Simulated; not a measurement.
**Single-point calculation of IrAu**

System: IrAu (8 atoms in the cell).
Method: DFT PBE, scalar-relativistic, plane waves, PAW, no spin polarisation.

The structure was made by swapping elements on the sites of another compound; it need not be a known phase. It belongs to a series of runs on one base structure; here: rock salt type (Fm-3m, No. 225); cell x4. Figures and captions count atoms from 1; the log counts them from 0 in places.

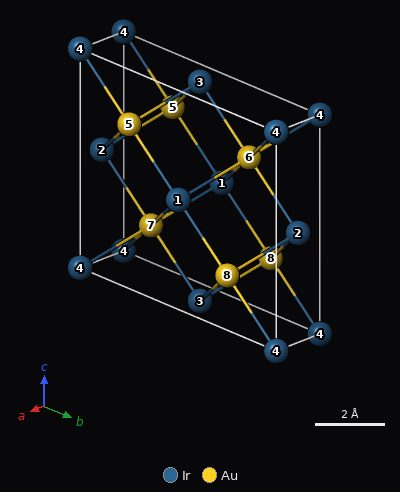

*The structure (ball-and-stick view of the cell of the calculation, seen slightly off an axis; atoms are numbered from 1 in the order of the input).*

Near neighbours in the crystal (not all of them lie inside the picture): Ir has 6 Au at 2.65 Å; Au has 6 Ir at 2.65 Å.

## Key numbers

- outcome: converged
- space group (tolerance 0.01 Å): Fm-3m (225)
- electrons treated: 144
- free energy: −100329.4971 eV
- Fermi energy: 17.866 eV
- gap on the k-point mesh: none (metallic)
- pressure: 0.13 GPa
- largest force (length of the vector): under 0.001 eV/Å
- hardware: 1 thread of Arm Neoverse N1, 24 GiB of memory available, shared host
- wall time: 31 s
- peak memory: 0.55 GiB

Spin–orbit coupling is left out, which matters for Au and Ir.

## Input file
```yaml
crystal:
  lattice:
    - [0.0, 2.6484559849, 2.6484559849]
    - [5.2969119699, 2.6484559849, -2.6484559849]
    - [-5.2969119699, 2.6484559849, -2.6484559849]
  atoms:
    - { symbol: Ir, position: [0.0, 0.5, 0.5] }
    - { symbol: Ir, position: [0.5, 1.0, 0.5] }
    - { symbol: Ir, position: [0.5, 0.5, 0.0] }
    - { symbol: Ir, position: [0.0, 1.0, 1.0] }
    - { symbol: Au, position: [0.0, 0.25, 0.75] }
    - { symbol: Au, position: [0.5, 0.75, 0.75] }
    - { symbol: Au, position: [0.5, 0.25, 0.25] }
    - { symbol: Au, position: [0.0, 0.75, 0.25] }
basis:
  ecutwfc: 420
kpoints:
  mp_grid: { grid: [6, 4, 4] }
hamiltonian:
  xc: pbe
scf:
  occupations: { method: gaussian, width: 0.1 }
output:
  forces: true
  stress: true
  eigenvalues: true
```

Launched with:
```bash
dft run input.yaml --threads 1 --pin off --max-ram 2560MiB --backend cpu --events-out ev --progress --plain --runs-dir out
```

## What the program printed
```
Engine: dft, aarch64-unknown-linux-gnu
Pseudopotentials: kind: paw
Pseudopotential: Ir, paw, valence charge 17, recommended cutoff 420 eV (normal), Ir.paw
Pseudopotential: Au, paw, valence charge 19, recommended cutoff 420 eV (normal), Au.paw
Functional definition: PBE
  parameter kappa = 0.804
  parameter beta = 0.06672455060314922
  exchange = pbe_x(kappa = kappa, mu = beta*pi^2/3)
  correlation = pbe_c(beta = beta)
Crystal: 8 atoms, lattice volume = 148.617 Å³
Basis set: ecut = 420 eV, 2901 PW (Γ), exchange–correlation on 54×90×90 points (8 copies of the dense FFT grid, shifted against one another)
Bands: 87, of which v1, the nominal top of the filled ones, is band 72 counted from 1 (71 counted from 0)
Symmetry: 32 space group operations
Space group: Fm-3m (ITA 225), of the structure as read, at distance tolerance 5.3e-5 Å
k-points: 28 of 96
Non-local potential: Ir, projectors of the file, l = 0: 3, l = 1: 2, l = 2: 2, l = 3: 1
Non-local potential: Au, projectors of the file, l = 0: 3, l = 1: 2, l = 2: 2, l = 3: 1
PAW form: soft (Blöchl's): semilocal exchange-correlation on the pseudo side does not see the compensation charge
PAW one-centre angular grid: Ir, 590 points (default); XC on 64 Gauss nodes
PAW one-centre angular grid: Au, 590 points (default); XC on 64 Gauss nodes
Initial density: superposition of atomic densities (neutral atoms: chi_scale 0, normalization atom), corrected by the library's trained network
Initial wavefunctions: pseudopotential atomic-orbital guess
Functional: x = pbe(κ = 0.804, μ = 0.2195149727645171), c = pbe(β = 0.06672455060314922)
SCF iter   1: F=—  HF=-100329.501399 eV  |F-HF|=—  |Δ(HF+E_count)|=         —  Δρ=8.18e-3  dr2=6.81e-2  ethr=1.77e-3  ⟨swp⟩=5.0  Hψ=7643  notcnv=0  defer=63
preconditioner: auto → Kerker (q_TF=auto, 2.714 Å⁻¹)  [metal: Δε(μ)=0.016 eV  Ē_g=7.644 eV  σ=0.100 eV  W_gap=0.09  n_scr=56 (ndim 8)  ℏωp=27.2 eV  f_vac=0.000  D(μ)=14.24/eV (n_scr^D=178)]
SCF iter   2: F=—  HF=-100329.498840 eV  |F-HF|=—  |Δ(HF+E_count)|=   2.56e-3  Δρ=4.28e-3  dr2=2.02e-2  ethr=4.73e-5  ⟨swp⟩=1.6  Hψ=2884  notcnv=0  defer=74
SCF iter   3: F=—  HF=-100329.496934 eV  |F-HF|=—  |Δ(HF+E_count)|=   1.91e-3  Δρ=7.89e-4  dr2=1.14e-3  ethr=1.40e-5  ⟨swp⟩=2.0  Hψ=2887  notcnv=0  defer=74
SCF iter   4: F=—  HF=-100329.497135 eV  |F-HF|=—  |Δ(HF+E_count)|=   2.01e-4  Δρ=2.02e-4  dr2=5.71e-5  ethr=7.91e-7  ⟨swp⟩=2.0  Hψ=3055  notcnv=0  defer=74
SCF iter   5: F=—  HF=-100329.497140 eV  |F-HF|=—  |Δ(HF+E_count)|=   5.25e-6  Δρ=3.70e-5  dr2=1.46e-6  ethr=3.97e-8  ⟨swp⟩=2.1  Hψ=3324  notcnv=0  defer=74
SCF iter   6: F=-100329.497141 eV  HF=-100329.497141 eV  |F-HF|=6.77e-9  |Δ(HF+E_count)|=   1.20e-6  Δρ=6.94e-6  dr2=6.56e-8  ethr=6.94e-11  ⟨swp⟩=9.1  Hψ=9692  notcnv=0
SCF 1 converged in 6 iterations: F = -100329.497141 eV  dr2 = 6.56e-8
  greatest PAW one-centre occupation: 1.000 electrons in one spin orbital (limit 2), on the Au atom at site 7 (counted from 0), in its partial waves of l = 0
```

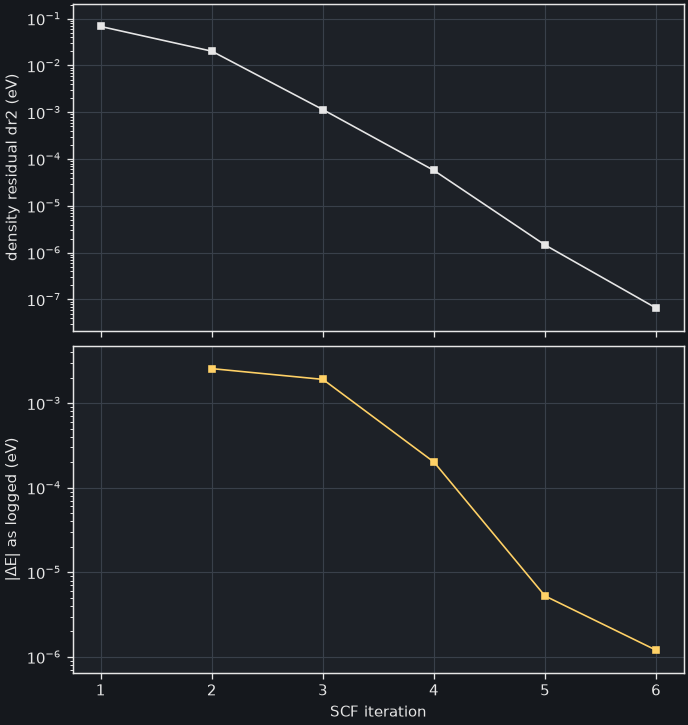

*Convergence of the self-consistent field: density residual dr2 and size of the energy change against the SCF iteration.*

The residual falls at every step.

```
SCF converged after 6 iterations
Free energy (F): -100329.497141 eV
Harris-Foulkes:  -100329.497141 eV  (|F-HF|=6.77e-9)
Internal energy: -100329.424503 eV  (E = F + TS)
E sigma→0 (E₀):  -100329.460822 eV
Entropy (-TS):   -0.072638 eV (-9.080 meV/atom)
Fermi energy:    17.865884 eV
--- Per-component energies (eV) ---
  E_band       = -1788.042472
  E_kinetic    = 4907.393800
  E_local      = -13574.800181  (includes V_loc(G=0)·N_el)
  E_nonlocal   = 585.012261
  E_hartree    = 5478.592457
  E_xc         = -1977.677583
  E_vxc        = -2292.611442  (∫ρ·V_xc dr)
  E_paw        = -75717.361936  (= ΣΔE_a)
  E_vpaw       = -2370.220687  (= ΣTr[D̂ρ^β])
  E_aug_tail   = 0.005972  (compensation charges beyond the density's cutoff)
  E_ewald      = -20030.589295
  E_smearing   = -0.072638  (= −TS)
  E_closure    = 0.000000  (closes the sum)
  Σ components = -100329.497141   (vs F -100329.497141, Δ=0.00e0)
--- Forces (eV/Å), atoms counted from 1 ---
  atom   1  Ir     0.00000000     0.00000000    -0.00000000
  atom   2  Ir     0.00000000    -0.00000000     0.00000000
  atom   3  Ir     0.00000000     0.00000000     0.00000000
  atom   4  Ir     0.00000000    -0.00000000     0.00000000
  atom   5  Au     0.00000000     0.00000000     0.00000000
  atom   6  Au     0.00000000    -0.00000000    -0.00000000
  atom   7  Au     0.00000000    -0.00000000     0.00000000
  atom   8  Au     0.00000000     0.00000000     0.00000000
  max |Σ_I F_I| component: 1.03e-25 eV/Å
--- Stress (GPa, compression-positive) ---
       -0.091163       0.000000      -0.000000
        0.000000       0.244630      -0.100431
       -0.000000      -0.100431       0.244630
  P = ⅓ Tr σ = 0.1327 GPa (1.327 kbar)
--- Band table (eV; the first three rows and the last of 28) ---
  k-point 0: bands = ["-87.7748", "-87.7746", "-87.7746", "-87.7746", "-73.2936", "-73.2933", "-73.2933", "-73.2932", "-39.1929", "-39.1875", "-39.1875", "-39.1862", "-39.1859", "-39.1840", "-39.1828", "-39.1828", "-39.1823", "-39.1820", "-39.1820", "-39.1819", "-30.2231", "-30.2231", "-30.2169", "-30.2097", "-30.2097", "-30.2058", "-30.2058", "-30.2047", "-30.2023", "-30.2022", "-30.1972", "-30.1971", "9.4659", "11.7313", "11.8023", "11.8729", "11.8757", "12.3720", "12.6143", "12.6143", "12.6314", "12.6314", "12.6368", "13.1075", "13.3695", "13.3695", "13.3700", "13.3700", "13.6605", "13.6605", "14.2232", "14.2232", "14.2237", "14.2237", "14.4608", "14.4612", "15.6033", "15.6033", "15.6076", "15.6076", "15.8679", "15.8679", "17.0619", "17.0619", "17.0667", "17.0667", "17.2658", "17.4399", "17.4412", "18.0556", "18.0556", "18.0668", "18.0677", "18.0737", "18.1180", "19.6174", "19.6803", "19.6838", "21.9684", "22.0825", "22.0830", "26.7876", "27.3574", "27.3641", "27.3658", "27.6960", "29.4199"]
  k-point 1: bands = ["-87.7747", "-87.7746", "-87.7746", "-87.7746", "-73.2936", "-73.2934", "-73.2933", "-73.2932", "-39.1918", "-39.1879", "-39.1869", "-39.1857", "-39.1856", "-39.1842", "-39.1836", "-39.1828", "-39.1826", "-39.1823", "-39.1823", "-39.1820", "-30.2215", "-30.2201", "-30.2171", "-30.2093", "-30.2083", "-30.2068", "-30.2053", "-30.2045", "-30.2040", "-30.2028", "-30.1996", "-30.1985", "9.7926", "11.8754", "11.9787", "12.0260", "12.0287", "12.0302", "12.4875", "12.5892", "12.6665", "12.7786", "12.7821", "13.0074", "13.0479", "13.0488", "13.0847", "13.1894", "13.1949", "13.3498", "13.7725", "13.7740", "14.1613", "14.2551", "14.3908", "14.5945", "15.0132", "16.0378", "16.3443", "16.3474", "16.4976", "16.5396", "16.7061", "17.2247", "17.2773", "17.3197", "17.3238", "17.4071", "17.8474", "17.9216", "17.9264", "17.9293", "17.9977", "18.4239", "18.8077", "19.1330", "19.1365", "19.3035", "21.0920", "22.5890", "23.2668", "25.3817", "27.1912", "27.7008", "27.9263", "27.9318", "28.0077"]
  k-point 2: bands = ["-87.7747", "-87.7747", "-87.7746", "-87.7746", "-73.2935", "-73.2935", "-73.2933", "-73.2933", "-39.1895", "-39.1895", "-39.1854", "-39.1854", "-39.1851", "-39.1851", "-39.1841", "-39.1841", "-39.1827", "-39.1827", "-39.1821", "-39.1821", "-30.2185", "-30.2185", "-30.2129", "-30.2129", "-30.2075", "-30.2075", "-30.2045", "-30.2045", "-30.2040", "-30.2040", "-30.2015", "-30.2015", "10.7306", "10.7306", "12.2557", "12.2557", "12.4474", "12.4474", "12.4604", "12.4604", "12.4625", "12.4625", "12.7892", "12.7892", "12.8050", "12.8050", "13.1895", "13.1895", "13.1923", "13.1923", "13.2523", "13.2523", "14.1674", "14.1674", "14.2393", "14.2393", "15.7270", "15.7270", "16.7835", "16.7835", "17.2614", "17.2614", "17.4198", "17.4198", "17.4219", "17.4219", "17.4485", "17.4485", "17.7786", "17.7786", "17.9359", "17.9359", "18.0289", "18.0289", "18.0299", "18.0299", "19.5516", "19.5516", "22.1355", "22.1356", "24.4186", "24.4186", "25.4658", "25.4658", "28.7047", "28.7047", "29.0348"]
  k-point 27: bands = ["-87.7746", "-87.7746", "-87.7746", "-87.7746", "-73.2933", "-73.2933", "-73.2932", "-73.2932", "-39.1911", "-39.1911", "-39.1879", "-39.1879", "-39.1877", "-39.1877", "-39.1860", "-39.1860", "-39.1829", "-39.1829", "-39.1816", "-39.1816", "-30.2232", "-30.2232", "-30.2098", "-30.2098", "-30.2097", "-30.2097", "-30.2094", "-30.2094", "-30.2057", "-30.2057", "-30.2023", "-30.2023", "11.7283", "11.7283", "11.7970", "11.7970", "12.3697", "12.3697", "12.6114", "12.6114", "13.1119", "13.1119", "13.3678", "13.3678", "13.3696", "13.3696", "13.6648", "13.6648", "14.2228", "14.2228", "14.2253", "14.2253", "14.4611", "14.4611", "14.4646", "14.4646", "15.6074", "15.6074", "15.6074", "15.6074", "15.8695", "15.8695", "17.0628", "17.0628", "17.0632", "17.0632", "17.2697", "17.2697", "17.4405", "17.4405", "17.4483", "17.4483", "18.0515", "18.0515", "18.1119", "18.1119", "19.6147", "19.6147", "21.9723", "21.9723", "22.0794", "22.0794", "22.0872", "22.0872", "26.7869", "26.7869", "29.4207"]
```

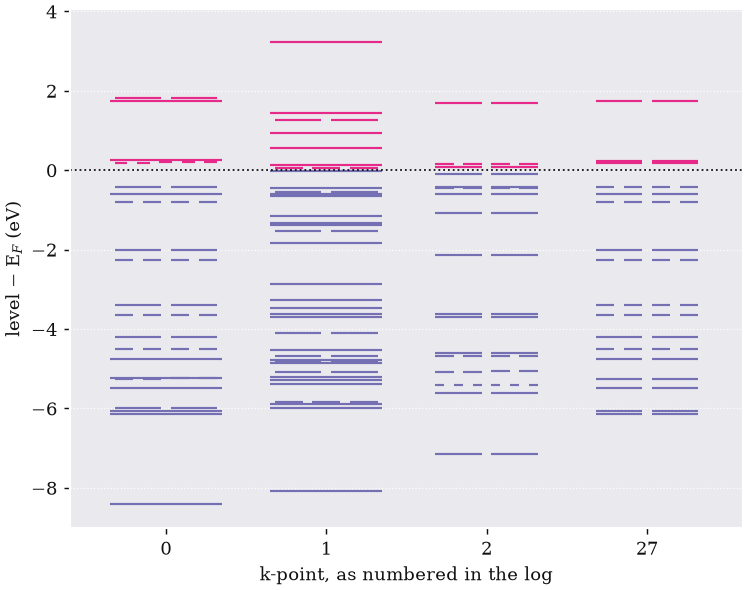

*Kohn–Sham levels near the Fermi level (dotted) at the few k-points that the log prints; levels within 0.02 eV of each other stand side by side.*

The system is metallic on the full mesh.
